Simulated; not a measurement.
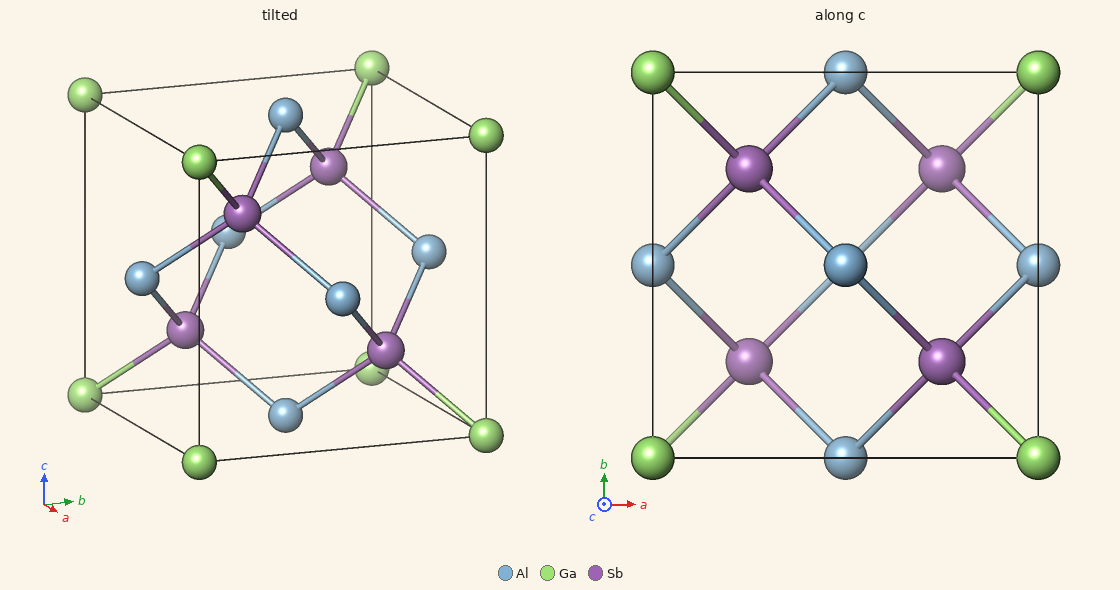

View slightly off an axis and along the c axis, drawn as a ball-and-stick model. The conventional unit cell is drawn as a box.

Al3GaSb4, space group P-43m (No. 215), a = 6.225 Å, b = 6.225 Å, c = 6.225 Å, α = 90.00°, β = 90.00°, γ = 90.00°. The initial geometry was a structure type filled with these elements by a generator (whether the compound takes this form wasn't checked). Earlier steps of the study may have refined or changed the cell and positions. The program was used for an electronic-structure calculation on it.

This one geometry was computed with an electronic-structure code (DFT, plane waves, PAW) at three levels of theory: PBE with spin-orbit coupling, PBE and r2SCAN.

How does the band gap change with the level of theory?

PBE with spin-orbit coupling: a gap of 0.20 eV, indirect; PBE: a gap of 0.40 eV, indirect; r2SCAN: a gap of 0.69 eV, indirect.

Collect the results in a table.

| level | cutoff (eV) | k-mesh of the run's cell | gap (eV) | pressure (GPa) |
| --- | --- | --- | --- | --- |
| PBE with spin-orbit coupling | 420 | 6×6×6 | 0.20 | 0.0 |
| PBE | 420 | 6×6×6 | 0.40 | 0.0 |
| r2SCAN | 500 | 6×6×6 | 0.69 | -1.4 |

Gaps are taken on the k-mesh, the band path or extra points of each run.

Wall times with 8 atoms in the input: PBE single point, 37 s; r2SCAN single point, 45 s; PBE single point with spin-orbit coupling, 65 s. They ran on 4 threads of Intel Xeon 6975P-C (Granite Rapids). Each time covers all that its run computed. The hosts were shared, and the program was a development build.
